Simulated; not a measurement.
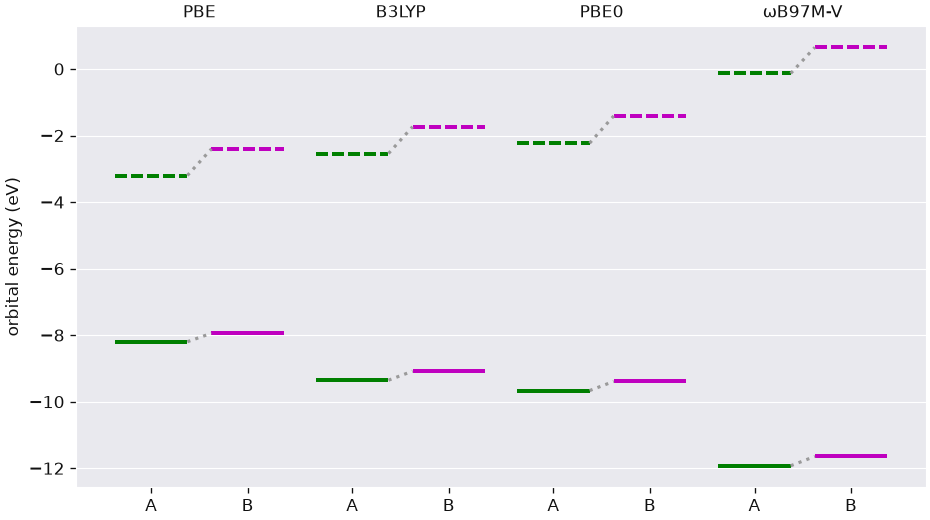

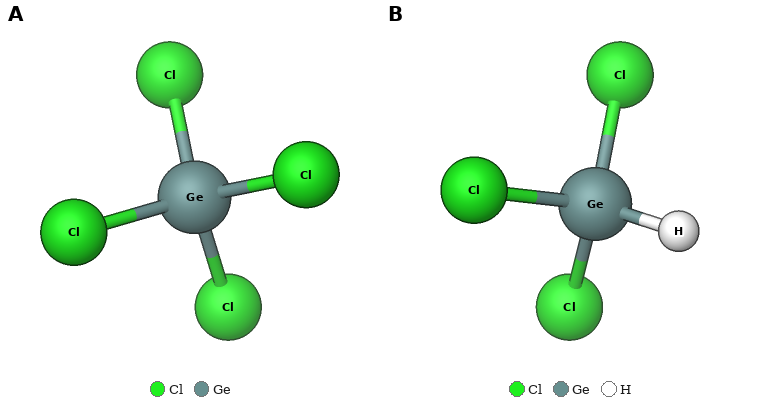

One change: A, GeCl₄ (SMILES [Cl][Ge]([Cl])([Cl])[Cl]), becomes B, GeHCl₃ (SMILES [Cl][GeH]([Cl])[Cl]). Cl on Ge is replaced by H. HOMO (solid) and LUMO (dashed) computed in def2-TZVPP at PBE0-D4/def2-TZVP geometries, both minima by their frequencies, gas phase. Empty levels above zero depend strongly on the basis.

### What does the change do to HOMO and LUMO?

PBE: the HOMO rises by 0.25 eV, the LUMO rises by 0.80 eV, and the separation goes from 5.00 to 5.54 eV. B3LYP: the HOMO rises by 0.27 eV, the LUMO rises by 0.81 eV, and the separation goes from 6.81 to 7.35 eV. PBE0: the HOMO rises by 0.28 eV, the LUMO rises by 0.82 eV, and the separation goes from 7.43 to 7.98 eV. ωB97M-V: the HOMO rises by 0.28 eV, the LUMO rises by 0.78 eV, and the separation goes from 11.79 to 12.29 eV.

### Do the functionals agree on the effect?

They agree on the direction for both levels; the HOMO shift lies between 0.25 and 0.28 eV and the LUMO shift between 0.78 and 0.82 eV, while the separations themselves differ by up to 6.8 eV between functionals.
